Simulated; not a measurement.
# Mo: one candidate structure, part 4 of 4

Where does Mo go from the start given, dhcp type (P6_3/mmc, No. 194)?

DFT r2SCAN, scalar-relativistic, plane waves, PAW.

### Step 5. The relaxation

The input, input.yaml:

```yaml
crystal:
  lattice:
    - [2.7532886075, 0.0, 0.0]
    - [-1.3766443037, 2.384417878, 0.0]
    - [0.0, 0.0, 9.6689165265]
  atoms:
    - { symbol: Mo, position: [0.0, 0.0, 0.0] }
    - { symbol: Mo, position: [0.0, 0.0, 0.5] }
    - { symbol: Mo, position: [0.3333333333, 0.6666666667, 0.75] }
    - { symbol: Mo, position: [0.6666666667, 0.3333333333, 0.25] }
basis:
  ecutwfc: 500
kpoints:
  mp_grid: { grid: [21, 21, 6] }
hamiltonian:
  xc: r2scan
scf:
  occupations: { method: gaussian, width: 0.1 }
output:
  forces: true
  stress: true
  eigenvalues: true
relax:
  adjacent_minimum: "off"
  f_tol: 0.01
  max_steps: 80
  cell: { stress_tol: 0.05 }
```

Log:

```text
Warning: RAYON_NUM_THREADS=1 ignored (pool sized by the plan → 1); use --threads N
Engine: dft, x86_64-unknown-linux-gnu
Pseudopotentials: kind: paw
Pseudopotential: Mo, paw, valence charge 14, recommended cutoff 500 eV (meta_gga), Mo.paw
Functional definition: r2SCAN
  parameter k0 = 0.174
  parameter k1 = 0.065
  parameter a1 = 4.9479
  exchange = r2scan_x(k0 = k0, k1 = k1, a1 = a1)
  correlation = r2scan_c
Crystal: 4 atoms, lattice volume = 63.476 Å³
Basis set: ecut = 500 eV, 1535 PW (Γ), exchange–correlation on 96×96×288 points (64 copies of the dense FFT grid, shifted against one another)
Bands: 34, of which v1, the nominal top of the filled ones, is band 28 counted from 1 (27 counted from 0)
Symmetry: 24 space group operations
Space group: P63/mmc (ITA 194), of the structure as read, at distance tolerance 4.0e-5 Å
k-points: 192 of 2646
Non-local potential: Mo, projectors of the file, l = 0: 3, l = 1: 2, l = 2: 2, l = 3: 1
PAW form: soft (Blöchl's): semilocal exchange-correlation on the pseudo side does not see the compensation charge
PAW frozen core: Mo, regenerated for the run's functional (the file was generated under x = pbe(κ = 0.804, μ = 0.2195149727645171), c = pbe(β = 0.06672455060314922))
PAW one-centre angular grid: Mo, 590 points (default); XC on 160 Gauss nodes
Initial density: superposition of atomic densities (neutral atoms: chi_scale 0, normalization atom), corrected by the library's trained network
Initial wavefunctions: pseudopotential atomic-orbital guess
Functional: x = r2scan, c = r2scan; τ floored in thin density (d = 2e-4 eV/Å³)
SCF iter   1: F=—  HF=-19868.458183 eV  |F-HF|=—  |Δ(HF+E_count)|=         —  Δρ=9.56e-3  dr2=4.77e-2  dr2_τ=5.89e-2  ethr=1.77e-3  ⟨swp⟩=5.0  Hψ=23044  notcnv=0
preconditioner: auto → Kerker (q_TF=auto, 2.672 Å⁻¹)  [metal: Δε(μ)=0.001 eV  Ē_g=4.236 eV  σ=0.100 eV  W_gap=0.01  n_scr=14 (ndim 8)  ℏωp=22.8 eV  f_vac=0.000  D(μ)=4.18/eV (n_scr^D=52)]
SCF iter   2: F=—  HF=-19868.463943 eV  |F-HF|=—  |Δ(HF+E_count)|=   5.76e-3  Δρ=5.27e-3  dr2=8.94e-3  dr2_τ=1.63e-3  ethr=8.51e-5  ⟨swp⟩=1.7  Hψ=8850  notcnv=0  defer=1
SCF iter   3: F=—  HF=-19868.464097 eV  |F-HF|=—  |Δ(HF+E_count)|=   1.54e-4  Δρ=2.53e-3  dr2=2.24e-3  dr2_τ=2.34e-4  ethr=1.60e-5  ⟨swp⟩=2.4  Hψ=9368  notcnv=0  defer=1
SCF iter   4: F=—  HF=-19868.464305 eV  |F-HF|=—  |Δ(HF+E_count)|=   2.08e-4  Δρ=4.07e-4  dr2=9.75e-5  dr2_τ=4.21e-6  ethr=3.99e-6  ⟨swp⟩=2.2  Hψ=9017  notcnv=0  defer=1
SCF iter   5: F=—  HF=-19868.464323 eV  |F-HF|=—  |Δ(HF+E_count)|=   1.73e-5  Δρ=7.63e-5  dr2=3.05e-6  dr2_τ=3.05e-7  ethr=1.74e-7  ⟨swp⟩=2.1  Hψ=8803  notcnv=0  defer=1
SCF iter   6: F=—  HF=-19868.464324 eV  |F-HF|=—  |Δ(HF+E_count)|=   1.08e-6  Δρ=1.64e-5  dr2=1.16e-7  dr2_τ=1.17e-8  ethr=5.44e-9  ⟨swp⟩=2.7  Hψ=10700  notcnv=0  defer=1
SCF iter   7: F=-19868.464324 eV  HF=-19868.464324 eV  |F-HF|=2.83e-9  |Δ(HF+E_count)|=   5.42e-8  Δρ=3.02e-6  dr2=2.76e-9  dr2_τ=2.16e-10  ethr=1.79e-10  ⟨swp⟩=6.1  Hψ=22179  notcnv=0
SCF 1 converged in 7 iterations: F = -19868.464324 eV  dr2 = 2.76e-9
relax step   1: F+E_penalty+E_count = -19868.46432381 eV  Δ(F+E_penalty+E_count) = +0.000e0 eV  max|allowed force component| = 2.024e-18 eV/Å  Δτ_max = 0.0000 Å  P = +0.673 GPa  Ω = 63.476 Å³  (7 SCF iters, dr2 threshold 1.00e-7 eV, accepted)
Crystal: 4 atoms, lattice volume = 64.261 Å³
Basis set: ecut = 500 eV, 1559 PW (Γ), exchange–correlation on 96×96×288 points (64 copies of the dense FFT grid, shifted against one another)
Initial density: handed on by an earlier stage of this run
Initial wavefunctions: those handed on with the density
iter 1 solved again at ethr=7.73e-6 eV; its pass at ethr=3.10e-3 eV (dr2=4.33e-3 eV) is discarded
SCF iter   1: F=—  HF=-19868.436812 eV  |F-HF|=—  |Δ(HF+E_count)|=         —  Δρ=2.81e-3  dr2=4.15e-3  dr2_τ=2.19e-2  ethr=7.73e-6  ⟨swp⟩=2.1  Hψ=34627  notcnv=0
preconditioner: auto → Kerker (q_TF=auto, 2.666 Å⁻¹)  [metal: Δε(μ)=0.012 eV  Ē_g=4.174 eV  σ=0.100 eV  W_gap=0.07  n_scr=14 (ndim 8)  ℏωp=22.7 eV  f_vac=0.000  D(μ)=4.05/eV (n_scr^D=52)]
SCF iter   2: F=—  HF=-19868.461972 eV  |F-HF|=—  |Δ(HF+E_count)|=   2.52e-2  Δρ=1.37e-3  dr2=6.58e-4  dr2_τ=6.06e-5  ethr=7.42e-6  ⟨swp⟩=2.0  Hψ=11608  notcnv=0
SCF iter   3: F=—  HF=-19868.462118 eV  |F-HF|=—  |Δ(HF+E_count)|=   1.46e-4  Δρ=5.24e-4  dr2=1.33e-4  dr2_τ=1.04e-5  ethr=1.18e-6  ⟨swp⟩=2.0  Hψ=8284  notcnv=0
SCF iter   4: F=—  HF=-19868.462127 eV  |F-HF|=—  |Δ(HF+E_count)|=   8.38e-6  Δρ=1.24e-4  dr2=1.02e-5  dr2_τ=4.81e-7  ethr=2.38e-7  ⟨swp⟩=2.7  Hψ=10248  notcnv=0
SCF iter   5: F=—  HF=-19868.462126 eV  |F-HF|=—  |Δ(HF+E_count)|=   3.81e-7  Δρ=3.25e-5  dr2=8.38e-7  dr2_τ=3.82e-8  ethr=1.82e-8  ⟨swp⟩=2.0  Hψ=8668  notcnv=0
SCF iter   6: F=—  HF=-19868.462126 eV  |F-HF|=—  |Δ(HF+E_count)|=   3.06e-8  Δρ=2.14e-5  dr2=5.61e-7  dr2_τ=4.78e-8  ethr=7.14e-10  ⟨swp⟩=5.5  Hψ=22720  notcnv=0
SCF iter   7: F=-19868.462126 eV  HF=-19868.462126 eV  |F-HF|=9.62e-9  |Δ(HF+E_count)|=   2.89e-8  Δρ=8.60e-6  dr2=4.84e-8  dr2_τ=4.36e-9  ethr=7.14e-10  ⟨swp⟩=3.7  Hψ=17995  notcnv=0
SCF 2 converged in 7 iterations: F = -19868.462126 eV  dr2 = 4.84e-8
relax step   2: F+E_penalty+E_count = -19868.46212618 eV  Δ(F+E_penalty+E_count) = +2.198e-3 eV  max|allowed force component| = 5.493e-18 eV/Å  Δτ_max = 0.0000 Å  P = -1.926 GPa  Ω = 64.261 Å³  energy of the carried Pulay correction = -4.204e-4 eV  (7 SCF iters, dr2 threshold 4.00e-7 eV, rejected (line search))
Crystal: 4 atoms, lattice volume = 63.735 Å³
iter 1 solved again at ethr=1.30e-6 eV; its pass at ethr=3.10e-3 eV (dr2=7.30e-4 eV) is discarded
SCF iter   1: F=—  HF=-19868.457827 eV  |F-HF|=—  |Δ(HF+E_count)|=         —  Δρ=1.29e-3  dr2=7.68e-4  dr2_τ=7.07e-3  ethr=1.30e-6  ⟨swp⟩=2.4  Hψ=36908  notcnv=0
preconditioner: auto → Kerker (q_TF=auto, 2.670 Å⁻¹)  [metal: Δε(μ)=0.011 eV  Ē_g=4.214 eV  σ=0.100 eV  W_gap=0.06  n_scr=14 (ndim 8)  ℏωp=22.8 eV  f_vac=0.000  D(μ)=4.08/eV (n_scr^D=52)]
SCF iter   2: F=—  HF=-19868.466490 eV  |F-HF|=—  |Δ(HF+E_count)|=   8.66e-3  Δρ=6.52e-4  dr2=1.45e-4  dr2_τ=1.24e-5  ethr=1.30e-6  ⟨swp⟩=2.0  Hψ=11961  notcnv=0
SCF iter   3: F=—  HF=-19868.466528 eV  |F-HF|=—  |Δ(HF+E_count)|=   3.86e-5  Δρ=2.25e-4  dr2=2.54e-5  dr2_τ=2.92e-6  ethr=2.59e-7  ⟨swp⟩=2.6  Hψ=10000  notcnv=0
SCF iter   4: F=—  HF=-19868.466530 eV  |F-HF|=—  |Δ(HF+E_count)|=   2.23e-6  Δρ=6.55e-5  dr2=3.08e-6  dr2_τ=2.02e-7  ethr=4.53e-8  ⟨swp⟩=2.4  Hψ=10132  notcnv=0
SCF iter   5: F=—  HF=-19868.466533 eV  |F-HF|=—  |Δ(HF+E_count)|=   2.12e-6  Δρ=3.67e-5  dr2=2.03e-6  dr2_τ=2.12e-7  ethr=5.49e-9  ⟨swp⟩=2.0  Hψ=8678  notcnv=0
SCF iter   6: F=—  HF=-19868.466532 eV  |F-HF|=—  |Δ(HF+E_count)|=   1.29e-7  Δρ=1.32e-5  dr2=8.95e-8  dr2_τ=6.40e-9  ethr=3.62e-9  ⟨swp⟩=1.6  Hψ=6895  notcnv=0
SCF iter   7: F=—  HF=-19868.466532 eV  |F-HF|=—  |Δ(HF+E_count)|=   3.04e-8  Δρ=3.15e-6  dr2=5.70e-9  dr2_τ=6.30e-10  ethr=1.60e-10  ⟨swp⟩=2.2  Hψ=9346  notcnv=0
SCF iter   8: F=—  HF=-19868.466532 eV  |F-HF|=—  |Δ(HF+E_count)|=   1.17e-9  Δρ=9.20e-7  dr2=4.98e-10  dr2_τ=2.63e-11  ethr=1.02e-11  ⟨swp⟩=2.6  Hψ=10701  notcnv=0
SCF iter   9: F=-19868.466532 eV  HF=-19868.466532 eV  |F-HF|=0.00e0  |Δ(HF+E_count)|=  7.28e-11  Δρ=2.64e-7  dr2=3.88e-11  dr2_τ=2.46e-12  ethr=1.00e-12  ⟨swp⟩=3.3  Hψ=26409  notcnv=0
the search or the solves at the SCF's close seem to have found levels that the self-consistency loop had missed (the run counts 1). By its estimate they hold under 1e-12 electrons; where the run keeps them, the occupations were computed again with them
SCF 3 converged in 9 iterations: F = -19868.466532 eV  dr2 = 3.88e-11
relax step   3: F+E_penalty+E_count = -19868.46653247 eV  Δ(F+E_penalty+E_count) = -2.209e-3 eV  max|allowed force component| = 9.252e-18 eV/Å  Δτ_max = 0.0000 Å  P = -0.115 GPa  Ω = 63.735 Å³  energy of the carried Pulay correction = -1.449e-4 eV  (9 SCF iters, accepted)
Crystal: 4 atoms, lattice volume = 63.717 Å³
iter 1 solved again at ethr=8.00e-9 eV; its pass at ethr=3.10e-3 eV (dr2=4.48e-6 eV) is discarded
SCF iter   1: F=—  HF=-19868.466539 eV  |F-HF|=—  |Δ(HF+E_count)|=         —  Δρ=1.04e-4  dr2=5.92e-6  dr2_τ=2.54e-5  ethr=8.00e-9  ⟨swp⟩=3.5  Hψ=34886  notcnv=0
preconditioner: auto → Kerker (q_TF=auto, 2.670 Å⁻¹)  [metal: Δε(μ)=0.012 eV  Ē_g=4.212 eV  σ=0.100 eV  W_gap=0.07  n_scr=14 (ndim 8)  ℏωp=22.8 eV  f_vac=0.000  D(μ)=4.05/eV (n_scr^D=52)]
SCF iter   2: F=—  HF=-19868.466562 eV  |F-HF|=—  |Δ(HF+E_count)|=   2.26e-5  Δρ=5.34e-5  dr2=1.09e-6  dr2_τ=7.63e-8  ethr=8.00e-9  ⟨swp⟩=2.0  Hψ=11386  notcnv=0
SCF iter   3: F=—  HF=-19868.466562 eV  |F-HF|=—  |Δ(HF+E_count)|=   2.28e-7  Δρ=1.93e-5  dr2=1.92e-7  dr2_τ=1.09e-8  ethr=1.94e-9  ⟨swp⟩=2.3  Hψ=9239  notcnv=0
SCF iter   4: F=-19868.466562 eV  HF=-19868.466562 eV  |F-HF|=1.19e-8  |Δ(HF+E_count)|=   8.58e-9  Δρ=5.32e-6  dr2=2.48e-8  dr2_τ=2.36e-9  ethr=1.30e-10  ⟨swp⟩=4.2  Hψ=20686  notcnv=0
SCF 4 converged in 4 iterations: F = -19868.466562 eV  dr2 = 2.48e-8
relax step   4: F+E_penalty+E_count = -19868.46656176 eV  Δ(F+E_penalty+E_count) = -2.929e-5 eV  max|allowed force component| = 1.590e-17 eV/Å  Δτ_max = 0.0000 Å  P = -0.027 GPa  Ω = 63.717 Å³  energy of the carried Pulay correction = -1.372e-4 eV  (4 SCF iters, dr2 threshold 7.29e-8 eV, accepted)
Initial wavefunctions: pseudopotential atomic-orbital guess (no wavefunctions were taken with the density)
iter 1 solved again at ethr=1.37e-8 eV; its pass at ethr=3.10e-3 eV (dr2=7.70e-6 eV) is discarded
SCF iter   1: F=—  HF=-19868.466700 eV  |F-HF|=—  |Δ(HF+E_count)|=         —  Δρ=4.09e-5  dr2=8.40e-8  dr2_τ=3.80e-7  ethr=1.37e-8  ⟨swp⟩=4.0  Hψ=42205  notcnv=0
SCF iter   2: F=—  HF=-19868.466703 eV  |F-HF|=—  |Δ(HF+E_count)|=   2.81e-6  Δρ=2.11e-5  dr2=2.47e-8  dr2_τ=6.58e-8  ethr=1.50e-10  ⟨swp⟩=2.2  Hψ=9661  notcnv=0
SCF iter   3: F=—  HF=-19868.466703 eV  |F-HF|=—  |Δ(HF+E_count)|=   7.18e-7  Δρ=5.09e-6  dr2=8.99e-9  dr2_τ=3.81e-9  ethr=4.41e-11  ⟨swp⟩=2.1  Hψ=9008  notcnv=0
SCF iter   4: F=—  HF=-19868.466703 eV  |F-HF|=—  |Δ(HF+E_count)|=   2.80e-8  Δρ=7.90e-7  dr2=3.52e-10  dr2_τ=1.06e-10  ethr=1.61e-11  ⟨swp⟩=2.1  Hψ=8454  notcnv=0
SCF iter   5: F=-19868.466703 eV  HF=-19868.466703 eV  |F-HF|=1.46e-11  |Δ(HF+E_count)|=  6.37e-10  Δρ=2.25e-7  dr2=2.22e-11  dr2_τ=5.97e-12  ethr=1.00e-12  ⟨swp⟩=3.0  Hψ=24011  notcnv=0
SCF 5 converged in 5 iterations: F = -19868.466703 eV  dr2 = 2.22e-11
relax step   5: F+E_penalty+E_count = -19868.46670333 eV  Δ(F+E_penalty+E_count) = -1.416e-4 eV  max|allowed force component| = 1.821e-17 eV/Å  Δτ_max = 0.0000 Å  P = -0.026 GPa  Ω = 63.717 Å³  stress off target by 3.22e-2 GPa  SCF on the basis re-selected at this cell (its energy is not comparable with the rows above)  (5 SCF iters)
basis re-selected at this cell: Δ(F+E_penalty+E_count) = -1.416e-4 eV, ΔP = +0.001 GPa vs the last step (what re-selecting the basis moved, of the pressure what is left beyond the Pulay correction that the steps carried, after the strain that the cell walked since its last selection, with what the two solves' SCF thresholds leave and, on support functions, any second-order correction that the steps lacked; it is no measure of the basis error at this ecutwfc). This SCF's stress stands 3.22e-2 GPa from its target on what of the cell is left free (relax.cell.stress_tol is 5.00e-2 GPa) and its largest allowed force component is 1.82e-17 eV/Å (relax.f_tol is 1.00e-2 eV/Å): within both
SCF converged after 5 iterations
Free energy (F): -19868.466703 eV
Harris-Foulkes:  -19868.466703 eV  (|F-HF|=1.46e-11)
Internal energy: -19868.446429 eV  (E = F + TS)
E sigma→0 (E₀):  -19868.456566 eV
Entropy (-TS):   -0.020275 eV (-5.069 meV/atom)
Fermi energy:    20.310750 eV
--- Per-component energies (eV) ---
  E_band       = -288.499697
  E_kinetic    = 1760.228273
  E_local      = -3202.086015  (includes V_loc(G=0)·N_el)
  E_nonlocal   = 571.411881
  E_hartree    = 1058.380716
  E_xc         = -713.043257
  E_vxc        = -1024.178909  (∫ρ·V_xc dr)
  E_paw        = -12869.364310  (= ΣΔE_a)
  E_vpaw       = -578.832061  (= ΣTr[D̂ρ^β])
  E_aug_tail   = 0.000013  (compensation charges beyond the density's cutoff)
  E_vtau       = 68.195764  (kinetic-family band-sum trace: ∫τ·v_τ [+ j·A + Jᵃ·Aᵃ] dr)
  E_ewald      = -6473.088915
  E_core_change = -0.884815  (= ΣΔE_core)
  E_smearing   = -0.020275  (= −TS)
  E_closure    = 0.000000  (closes the sum)
  Σ components = -19868.466703   (vs F -19868.466703, Δ=0.00e0)
--- Forces (eV/Å), atoms counted from 1 ---
  atom   1  Mo    -0.00000000    -0.00000000    -0.00000000
  atom   2  Mo    -0.00000000     0.00000000     0.00000000
  atom   3  Mo     0.00000000    -0.00000000     0.00000000
  atom   4  Mo    -0.00000000     0.00000000     0.00000000
  max |Σ_I F_I| component: 2.31e-18 eV/Å
--- Stress (GPa, compression-positive) ---
       -0.032211      -0.000000       0.000000
       -0.000000      -0.032211       0.000000
        0.000000       0.000000      -0.014831
  P = ⅓ Tr σ = -0.0264 GPa (-0.264 kbar)
--- Band table (eV; the first three rows and the last of 192) ---
  k-point 0: bands = ["-42.5261", "-42.4498", "-42.4199", "-42.3421", "-16.3854", "-15.8303", "-15.8070", "-15.2182", "-15.0616", "-15.0616", "-15.0170", "-15.0170", "-14.9882", "-14.9882", "-14.9430", "-14.9430", "13.0456", "14.8269", "14.8321", "15.2599", "18.2241", "18.2487", "18.4886", "19.5240", "19.5240", "19.6525", "19.6525", "19.8795", "19.8795", "20.0398", "20.0398", "20.8278", "22.1399", "22.1399"]
  k-point 1: bands = ["-42.5231", "-42.4627", "-42.4070", "-42.3452", "-16.3666", "-15.9688", "-15.6663", "-15.2392", "-15.0597", "-15.0597", "-15.0233", "-15.0233", "-14.9819", "-14.9819", "-14.9449", "-14.9449", "13.1128", "14.4407", "15.1071", "15.2676", "18.1380", "18.4596", "18.5299", "19.5381", "19.5381", "19.6581", "19.6581", "19.8711", "19.8711", "20.0189", "20.0189", "20.6606", "22.1784", "22.1784"]
  k-point 2: bands = ["-42.5143", "-42.4825", "-42.3869", "-42.3543", "-16.3113", "-16.1061", "-15.5229", "-15.3007", "-15.0542", "-15.0542", "-15.0347", "-15.0347", "-14.9704", "-14.9704", "-14.9505", "-14.9505", "13.3096", "14.0135", "15.2489", "15.2845", "18.1735", "18.3800", "19.0180", "19.5762", "19.5762", "19.6576", "19.6576", "19.8677", "19.8677", "19.9653", "19.9653", "20.2154", "22.2838", "22.2838"]
  k-point 191: bands = ["-42.1924", "-42.1924", "-42.1623", "-42.1623", "-16.1116", "-16.1116", "-16.0678", "-16.0678", "-15.9496", "-15.9496", "-15.9100", "-15.9100", "-15.4749", "-15.4749", "-15.4645", "-15.4645", "16.5920", "16.5920", "17.3746", "17.3746", "17.7602", "17.7602", "17.8000", "17.8000", "18.9538", "18.9538", "18.9734", "18.9734", "20.6915", "20.6915", "21.5424", "21.5424", "23.4851", "23.4851"]
--- Relaxed structure (4 steps of the walk, 3 accepted, 1 SCFs on fresh bases) ---
  F+E_penalty+E_count = -19868.46670333 eV   max|allowed force component| = 1.821e-17 eV/Å   (the final SCF, on the basis selected at the relaxed cell)
  cell:  # Å, volume = 63.7173 Å³
    - [2.7493270326165016, -2.8826001144220262e-11, 0.0]
    - [-1.374663516283287, 2.3809870535715913, 0.0]
    - [0.0, 0.0, 9.733611740326158]
  atoms:
    - { symbol: Mo, position: [4.848651293170157e-35, -2.1034243182409446e-37, 6.224617887345365e-37] }
    - { symbol: Mo, position: [4.5697723497352035e-35, -1.0517121615022749e-36, 0.49999999999999994] }
    - { symbol: Mo, position: [0.3333333333333333, 0.6666666666666667, 0.7499999999999999] }
    - { symbol: Mo, position: [0.6666666666666667, 0.3333333333333333, 0.24999999999999997] }
```

Run time: 90 s. Hardware: 1 thread of an x86-64 CPU, shared host; peak memory 0.93 GiB.

Step by step:

| step | E - E(step 1) (eV/cell) | largest force component (eV/Å) | pressure (GPa) | volume (Å³) |
| --- | --- | --- | --- | --- |
| 1 | 0.0000 | 0.0000 | 0.67 | 63.48 |
| 2 | 0.0022 | 0.0000 | -1.93 | 64.26 |
| 3 | -0.0022 | 0.0000 | -0.11 | 63.73 |
| 4 | -0.0022 | 0.0000 | -0.03 | 63.72 |
| 5 | -0.0024 | 0.0000 | -0.03 | 63.72 |

Step 1 is the start. Step 5 repeats the geometry before it on a plane-wave basis chosen anew for that cell, so its energy need not be comparable with the rows above. The walk judges its steps with a correction for the finite basis (Pulay term) that this column leaves out, so accepted steps can climb here and lower ones be refused.

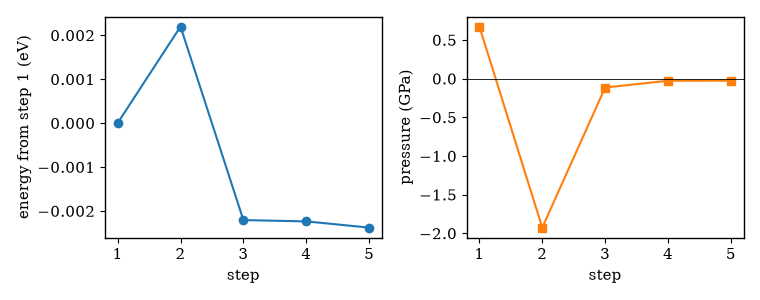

Energy and pressure along the relaxation.

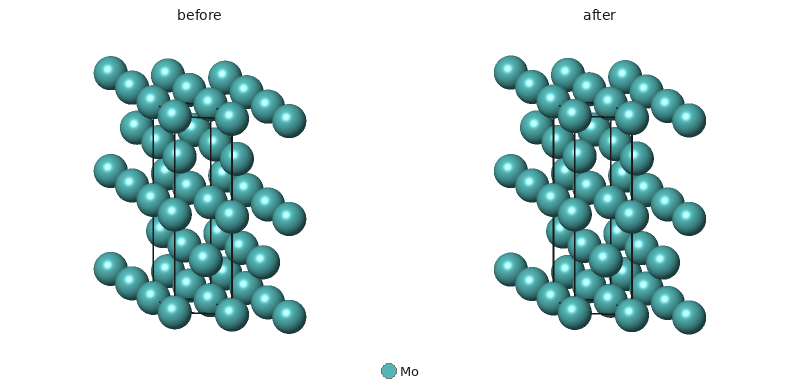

Before and after, at one scale.

|  | before | after | change |
| --- | --- | --- | --- |
| a (Å) | 2.753 | 2.749 | -0.1 % |
| b (Å) | 2.753 | 2.749 | -0.1 % |
| c (Å) | 9.669 | 9.734 | +0.7 % |
| volume (Å³/atom) | 15.87 | 15.93 | +0.4 % |
| shortest distance (Å) | 2.753 | 2.749 | -0.1 % |
| space group (0.01 Å) | P6_3/mmc | P6_3/mmc | same |

The run keeps the 24 symmetry operations of the start, so it could not have lowered the symmetry.

### Step 6. Results

The summary covers parts 1 to 4. Changes of volume or cell count from the first structure of part 1.

```
       quantity                                                                       value
           cell  a = 2.749 Å, b = 2.749 Å, c = 9.734 Å, α = 90.00°, β = 90.00°, γ = 120.00°
    space group                                                          P6_3/mmc (No. 194)
         volume                                                               15.93 Å³/atom
gap on the mesh                                                                none (metal)
```

What this shows: The space group stayed P6_3/mmc, and from the first guess the volume went from 17.00 to 15.93 Å³/atom.
